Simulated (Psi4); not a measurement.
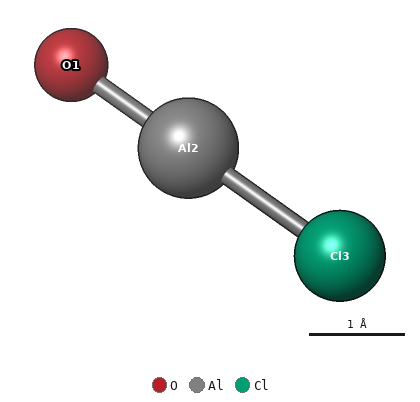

**Figure 1.** The input geometry (ball-and-stick view, seen at an oblique angle; atoms are numbered from 1 in the order of the input). Sticks mark near contacts. Bond lengths as drawn: Al–Cl 2.06 Å and Al–O 1.59 Å.

AlClO: single-point calculation

AlClO, SMILES [O]=[Al][Cl], computed with CCSD(T)/def2-TZVPP, RHF (Psi4 1.11).

The geometry was optimised with PBE0/def2-TZVP.

### Input (calc.dat)
```
memory 3300 MB

molecule geom {
  0 1
  O      0.30439708     3.28472195     0.40827533
  Al     0.06343811     0.31607559    -0.01848152
  Cl    -0.23946609    -3.52333767    -0.56859969
  units bohr
  symmetry c1
}

set scf_type df
set num_frozen_docc 11
set cc_type df

energy('ccsd(t)/def2-TZVPP')
print_variables()
```

Run as:
```bash
psi4 calc.dat calc.out -n 2
```

### The program's output
```
Psi4 1.11 release

    For method 'CCSD(T)', SCF Algorithm Type (re)set to DISK_DF.

   => Loading Basis Set <=

    Name: DEF2-TZVPP
    Role: ORBITAL
    Keyword: BASIS

         ---------------------------------------------------------
                                   SCF
                              RHF Reference
                        2 Threads,   3147 MiB Core
         ---------------------------------------------------------

  ==> Geometry <==

    Molecular point group: c1
    Full point group: Cs

    Geometry (in Bohr), charge = 0, multiplicity = 1:

       Center              X                  Y                   Z               Mass
    ------------   -----------------  -----------------  -----------------  -----------------
         O            0.439820806516     4.113323344327    -0.000000000000    15.994914619570
         AL           0.117045449743     1.121858834417    -0.000000000000    26.981538530000
         CL          -0.291486902726    -2.747065622507     0.000000000000    34.968852682000

  Running in c1 symmetry.

  Rotational constants: A = 251053.90288  B =      0.10471  C =      0.10471 [cm^-1]
  Rotational constants: A = 7526406663.53152  B =   3139.19686  C =   3139.19555 [MHz]
  Nuclear repulsion =  111.083229505018522

  Charge       = 0
  Multiplicity = 1
  Electrons    = 38
  Nalpha       = 19
  Nbeta        = 19

  ==> Algorithm <==

  SCF Algorithm Type is DISK_DF.
  DIIS enabled.
  MOM disabled.
  Fractional occupation disabled.
  Guess Type is SAD.
  Energy threshold   = 1.00e-08
  Density threshold  = 1.00e-08
  Integral threshold = 1.00e-12

  ==> Primary Basis <==

  Basis Set: DEF2-TZVPP
    Blend: DEF2-TZVPP
    Number of shells: 39
    Number of basis functions: 115
    Number of Cartesian functions: 132
    Spherical Harmonics?: true
    Max angular momentum: 3

   => Loading Basis Set <=

    Name: (DEF2-TZVPP AUX)
    Role: JKFIT
    Keyword: DF_BASIS_SCF

  ==> Integral Setup <==

  ==> DiskDFJK: Density-Fitted J/K Matrices <==

    J tasked:                  Yes
    K tasked:                  Yes
    wK tasked:                  No
    Integrals threads:           2
    Memory [MiB]:             2360
    Algorithm:                Core
    Integral Cache:           SAVE
    Schwarz Cutoff:          1E-12
    Fitting Condition:       1E-10

   => Auxiliary Basis Set <=

  Basis Set: (DEF2-TZVPP AUX)
    Blend: DEF2-UNIVERSAL-JKFIT
    Number of shells: 101
    Number of basis functions: 333
    Number of Cartesian functions: 403
    Spherical Harmonics?: true
    Max angular momentum: 4

  Minimum eigenvalue in the overlap matrix is 3.8333099730E-03.
  Reciprocal condition number of the overlap matrix is 9.1353750513E-04.
    Using symmetric orthogonalization.

  ==> Pre-Iterations <==

  SCF Guess: Superposition of Atomic Densities via on-the-fly atomic UHF (no occupation information).

   -------------------------
    Irrep   Nso     Nmo
   -------------------------
     A        115     115
   -------------------------
    Total     115     115
   -------------------------

  ==> Iterations <==

                           Total Energy        Delta E     RMS |[F,P]|

   @DF-RHF iter SAD:  -775.37927936241999   -7.75379e+02   0.00000e+00
   @DF-RHF iter   1:  -776.13405973354031   -7.54780e-01   6.55139e-03 DIIS/ADIIS
   @DF-RHF iter   2:  -776.00382740483803    1.30232e-01   8.18597e-03 DIIS/ADIIS
   @DF-RHF iter   3:  -776.37198110665474   -3.68154e-01   4.98069e-04 DIIS/ADIIS
   @DF-RHF iter   4:  -776.37353312545031   -1.55202e-03   1.28394e-04 DIIS/ADIIS
   @DF-RHF iter   5:  -776.37363386292111   -1.00737e-04   3.01938e-05 DIIS
   @DF-RHF iter   6:  -776.37364585464763   -1.19917e-05   8.18133e-06 DIIS
   @DF-RHF iter   7:  -776.37364704588958   -1.19124e-06   3.11889e-06 DIIS
   @DF-RHF iter   8:  -776.37364730449178   -2.58602e-07   1.25338e-06 DIIS
   @DF-RHF iter   9:  -776.37364736906136   -6.45696e-08   4.90077e-07 DIIS
   @DF-RHF iter  10:  -776.37364737865676   -9.59540e-09   1.31214e-07 DIIS
   @DF-RHF iter  11:  -776.37364737914936   -4.92605e-10   3.97171e-08 DIIS
   @DF-RHF iter  12:  -776.37364737918210   -3.27418e-11   7.61257e-09 DIIS
  Energy and wave function converged.

  ==> Post-Iterations <==

    Orbital Energies [Eh]
    ---------------------

    Doubly Occupied:

       1A   -104.881383     2A    -58.530351     3A    -20.482425
       4A    -10.610526     5A     -8.077072     6A     -8.076155
       7A     -8.076155     8A     -4.946565     9A     -3.261710
      10A     -3.261710    11A     -3.259220    12A     -1.173136
      13A     -1.137573    14A     -0.605463    15A     -0.528462
      16A     -0.528462    17A     -0.464680    18A     -0.415029
      19A     -0.415029

    Virtual:

      20A      0.015388    21A      0.073052    22A      0.073054
      23A      0.168651    24A      0.232684    25A      0.237825
      26A      0.237825    27A      0.275772    28A      0.275772
      29A      0.332492    30A      0.405775    31A      0.405777
      32A      0.479030    33A      0.479031    34A      0.508138
      35A      0.560531    36A      0.577010    37A      0.577010
      38A      0.702212    39A      0.702215    40A      0.737586
      41A      0.798466    42A      0.818552    43A      0.818553
      44A      0.837571    45A      0.837571    46A      0.864287
      47A      0.864287    48A      0.933528    49A      0.933528
      50A      0.946405    51A      0.946405    52A      1.035877
      53A      1.190421    54A      1.254528    55A      1.303679
      56A      1.303680    57A      1.587913    58A      1.954172
      59A      1.954172    60A      2.064058    61A      2.064058
      62A      2.101648    63A      2.101648    64A      2.172657
      65A      2.172658    66A      2.173173    67A      2.220634
      68A      2.357621    69A      2.357623    70A      2.361350
      71A      2.361350    72A      2.432900    73A      2.432900
      74A      2.497902    75A      2.521483    76A      2.521483
      77A      2.802112    78A      2.802116    79A      2.971681
      80A      3.296621    81A      3.377579    82A      3.377581
      83A      3.431530    84A      3.431530    85A      3.498436
      86A      3.606561    87A      3.606562    88A      3.765605
      89A      4.242529    90A      5.677630    91A      5.677630
      92A      5.694570    93A      5.694570    94A      5.702720
      95A      5.702720    96A      5.882397    97A      6.904789
      98A      6.904789    99A      7.240975   100A      7.240976
     101A      7.391300   102A      8.164600   103A      8.619790
     104A      8.619790   105A      8.738901   106A      8.738901
     107A      8.794751   108A      9.859368   109A      9.859368
     110A     10.743289   111A     11.476142   112A     11.476143
     113A     12.003048   114A     25.776475   115A     45.210118

    Final Occupation by Irrep:
              A
    DOCC [    19 ]
    NA   [    19 ]
    NB   [    19 ]

  @DF-RHF Final Energy:  -776.37364737918210

   => Energetics <=

    Nuclear Repulsion Energy =            111.0832295050185223
    One-Electron Energy =               -1297.4515446742777840
    Two-Electron Energy =                 409.9946677900771306
    Total Energy =                       -776.3736473791821027

Computation Completed

Properties will be evaluated at   0.000000,   0.000000,   0.000000 [a0]

Properties computed using the SCF density matrix

 Multipole Moments:

 ------------------------------------------------------------------------------------
     Multipole            Electronic (a.u.)      Nuclear  (a.u.)        Total (a.u.)
 ------------------------------------------------------------------------------------

 L = 1.  Multiply by 2.5417464519 to convert [e a0] to [Debye]
 Dipole X            :         -0.2902060            0.0848800           -0.2053260
 Dipole Y            :         -2.6706251            0.7906360           -1.8799891
 Dipole Z            :          0.0000000           -0.0000000            0.0000000
 Magnitude           :                                                    1.8911684

 ------------------------------------------------------------------------------------

	total time  =          2 seconds =       0.03 minutes
  Constructing Basis Sets for FNOCC...

   => Loading Basis Set <=

    Name: (DEF2-TZVPP AUX)
    Role: JKFIT
    Keyword: DF_BASIS_SCF

   => Loading Basis Set <=

    Name: (DEF2-TZVPP AUX)
    Role: RIFIT
    Keyword: DF_BASIS_CC

        *******************************************************
        *                                                     *
        *                       DF-CCSD                       *
        *                 Density-fitted CCSD                 *
        *                                                     *
        *                                                     *
        *******************************************************

  ==> 3-index integrals <==

 => Primary Basis Set <=

  Basis Set: DEF2-TZVPP
    Blend: DEF2-TZVPP
    Number of shells: 39
    Number of basis functions: 115
    Number of Cartesian functions: 132
    Spherical Harmonics?: true
    Max angular momentum: 3

 => Auxiliary Basis Set <=

  Basis Set: (DEF2-TZVPP AUX)
    Blend: DEF2-TZVPP-RI
    Number of shells: 88
    Number of basis functions: 322
    Number of Cartesian functions: 409
    Spherical Harmonics?: true
    Max angular momentum: 4

  DFTensor Memory: Qso construction needs 0.064 GiB; user supplied 2.920 GiB.
    Number of auxiliary functions:         322

  ==> Memory <==

        Total memory available:              3.073 [GiB]
        CCSD memory requirements:            0.072 [GiB]
            3-index integrals:               0.025 [GiB]
            CCSD intermediates:              0.047 [GiB]
        (T) algorithm:                       0.009 [GiB] (low-memory)

  ==> Input parameters <==

        Freeze core orbitals?                 yes
        Use frozen natural orbitals?           no
        r_convergence:                  1.000e-07
        e_convergence:                  1.000e-06
        Number of DIIS vectors:                 8
        Number of frozen core orbitals:        11
        Number of active occupied orbitals:     8
        Number of active virtual orbitals:     96
        Number of frozen virtual orbitals:      0

  Begin singles and doubles coupled cluster iterations

   Iter  DIIS          Energy       d(Energy)          |d(T)|     time
      0   0 1   -0.5057431533   -0.5057431533    0.3602337199        0
      1   1 1   -0.4923990983    0.0133440551    0.1064558470        0
      2   2 1   -0.5143242528   -0.0219251545    0.0593924936        1
      3   3 1   -0.5132210942    0.0011031586    0.0438205993        1
      4   4 1   -0.5131650153    0.0000560789    0.0065532628        1
      5   5 1   -0.5130133046    0.0001517107    0.0027186616        1
      6   6 1   -0.5130910689   -0.0000777643    0.0010442082        0
      7   7 1   -0.5130740764    0.0000169926    0.0004605710        1
      8   8 1   -0.5130657314    0.0000083449    0.0002044779        1
      9   8 2   -0.5130747534   -0.0000090220    0.0000965346        2
     10   8 3   -0.5130701683    0.0000045851    0.0000413402        1
     11   8 4   -0.5130694083    0.0000007600    0.0000148218        0
     12   8 5   -0.5130697722   -0.0000003639    0.0000048500        1
     13   8 6   -0.5130697793   -0.0000000071    0.0000019948        1
     14   8 7   -0.5130698359   -0.0000000565    0.0000005148        1
     15   8 8   -0.5130698633   -0.0000000274    0.0000002230        1
     16   8 1   -0.5130698581    0.0000000052    0.0000000723        0

  CCSD iterations converged!

        T1 diagnostic:                        0.023822339484
        D1 diagnostic:                        0.061770298279

        OS MP2 correlation energy:           -0.374019732241
        SS MP2 correlation energy:           -0.131723421105
        MP2 correlation energy:              -0.505743153346
      * MP2 total energy:                  -776.879390532529

        OS CCSD correlation energy:          -0.399511649071
        SS CCSD correlation energy:          -0.113558209020
        CCSD correlation energy:             -0.513069858091
      * CCSD total energy:                 -776.886717237274

  Total time for CCSD iterations:      39.68 s (user)
                                        1.99 s (system)
                                          14 s (total)

  Time per iteration:                   2.48 s (user)
                                        0.12 s (system)
                                        0.88 s (total)

	total time  =         15 seconds =       0.25 minutes

        *******************************************************
        *                                                     *
        *                      CCSD(T)                        *
        *                                                     *
        *******************************************************

        Using low-memory algorithm.

        num_threads:                      2
        available memory:        3147.13 mb
        memory requirements:        9.42 mb

        Number of abc combinations: 152096

        Computing (T) correction...

        % complete  total time
              10.0         0 s
              20.0         1 s
              30.0         1 s
              40.0         2 s
              50.0         2 s
              60.0         3 s
              70.0         4 s
              80.0         4 s
              90.0         5 s

        (T) energy                            -0.025181570218

        CCSD(T) correlation energy            -0.538251428309
      * CCSD(T) total energy                -776.911898807491

	total time  =          5 seconds =       0.08 minutes

	total time  =          5 seconds =       0.08 minutes

  Variable Map:
  ----------------------------------------------------------------------------
  "(T) CORRECTION ENERGY"                 =>      -0.025181570218
  "CC D1 DIAGNOSTIC"                      =>       0.061770298279
  "CC T1 DIAGNOSTIC"                      =>       0.023822339484
  "CCSD CORRELATION ENERGY"               =>      -0.513069858091
  "CCSD DOUBLES ENERGY"                   =>      -0.513069858091
  "CCSD ITERATIONS"                       =>      17.000000000000
  "CCSD OPPOSITE-SPIN CORRELATION ENERGY" =>      -0.399511649071
  "CCSD SAME-SPIN CORRELATION ENERGY"     =>      -0.113558209020
  "CCSD SINGLES ENERGY"                   =>       0.000000000000
  "CCSD TOTAL ENERGY"                     =>    -776.886717237274
  "CCSD(T) CORRELATION ENERGY"            =>      -0.538251428309
  "CCSD(T) TOTAL ENERGY"                  =>    -776.911898807491
  "CURRENT CORRELATION ENERGY"            =>      -0.538251428309
  "CURRENT ENERGY"                        =>    -776.911898807491
  "CURRENT REFERENCE ENERGY"              =>    -776.373647379182
  "DD SOLVATION ENERGY"                   =>       0.000000000000
  "HF KINETIC ENERGY"                     =>     776.268286163383
  "HF POTENTIAL ENERGY"                   =>   -1552.641933542566
  "HF TOTAL ENERGY"                       =>    -776.373647379182
  "HF VIRIAL RATIO"                       =>       2.000135727837
  "MP2 CORRELATION ENERGY"                =>      -0.505743153346
  "MP2 DOUBLES ENERGY"                    =>      -0.505743153346
  "MP2 OPPOSITE-SPIN CORRELATION ENERGY"  =>      -0.374019732241
  "MP2 SAME-SPIN CORRELATION ENERGY"      =>      -0.131723421105
  "MP2 SINGLES ENERGY"                    =>       0.000000000000
  "MP2 TOTAL ENERGY"                      =>    -776.879390532529
  "NAUX (CC)"                             =>     322.000000000000
  "NAUX (SCF)"                            =>     333.000000000000
  "NUCLEAR REPULSION ENERGY"              =>     111.083229505019
  "ONE-ELECTRON ENERGY"                   =>   -1297.451544674278
  "PCM POLARIZATION ENERGY"               =>       0.000000000000
  "PE ENERGY"                             =>       0.000000000000
  "SCF ITERATION ENERGY"                  =>    -776.373647379182
  "SCF ITERATIONS"                        =>      12.000000000000
  "SCF TOTAL ENERGY"                      =>    -776.373647379182
  "TWO-ELECTRON ENERGY"                   =>     409.994667790077

  Array Variable Map:
  ----------------------------------------------------------------------------
  "CC ALPHA-ALPHA PAIR ENERGIES"          =>       0.000000000000 ... 0.000000000000 8 by 8
  "CC ALPHA-BETA PAIR ENERGIES"           =>      -0.011342593997 ... -0.024494112005 8 by 8
  "CC SINGLET PAIR ENERGIES"              =>      -0.011342593997 ... -0.024494112005 8 by 8
  "CC TRIPLET PAIR ENERGIES"              =>       0.000000000000 ... 0.000000000000 8 by 8
  "CCSD ALPHA-ALPHA PAIR ENERGIES"        =>       0.000000000000 ... 0.000000000000 8 by 8
  "CCSD ALPHA-BETA PAIR ENERGIES"         =>      -0.011342593997 ... -0.024494112005 8 by 8
  "CCSD SINGLET PAIR ENERGIES"            =>      -0.011342593997 ... -0.024494112005 8 by 8
  "CCSD TRIPLET PAIR ENERGIES"            =>       0.000000000000 ... 0.000000000000 8 by 8
  "CURRENT DIPOLE"                        =>      -0.205326044931 ... 0.000000000334 1 by 3
  "MP2 ALPHA-ALPHA PAIR ENERGIES"         =>       0.000000000000 ... 0.000000000000 8 by 8
  "MP2 ALPHA-BETA PAIR ENERGIES"          =>      -0.010371165299 ... -0.023711772984 8 by 8
  "MP2 SINGLET PAIR ENERGIES"             =>      -0.010371165299 ... -0.023711772984 8 by 8
  "MP2 TRIPLET PAIR ENERGIES"             =>       0.000000000000 ... 0.000000000000 8 by 8
  "SCF DIPOLE"                            =>      -0.205326044931 ... 0.000000000334 1 by 3
  "SCF TOTAL ENERGIES"                    =>    -775.379279362420 ... -776.373647379182 1 by 13

    Psi4 run time: 0:00:23.23
```

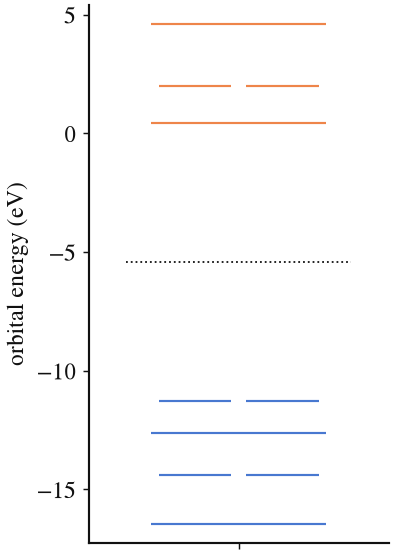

**Figure 2.** Orbital energies near the frontier (SCF reference); the dotted line parts filled from empty levels, and levels within 0.02 eV of each other stand side by side. Highest filled −11.29 eV, lowest empty 0.42 eV, 11.71 eV apart.

### Summary

```tsv
quantity	value
outcome	converged
total energy	−776.911899 hartree
SCF energy	−776.373647 hartree
MP2 energy	−776.879391 hartree
CCSD energy	−776.886717 hartree
correlation energy	−0.538251 hartree
(T) correction	−0.025182 hartree
basis functions	115
T1 diagnostic	0.024
HOMO of the SCF reference	−11.29 eV
LUMO of the SCF reference	0.42 eV
hardware	2 threads of Intel Xeon @ 2.50GHz (Skylake/Cascade Lake), 176 GiB of memory available, shared host
wall time	25 s (CPU time 61 s)
peak memory	0.31 GiB
```

### Notes

Further notes kept with the run: large T1.
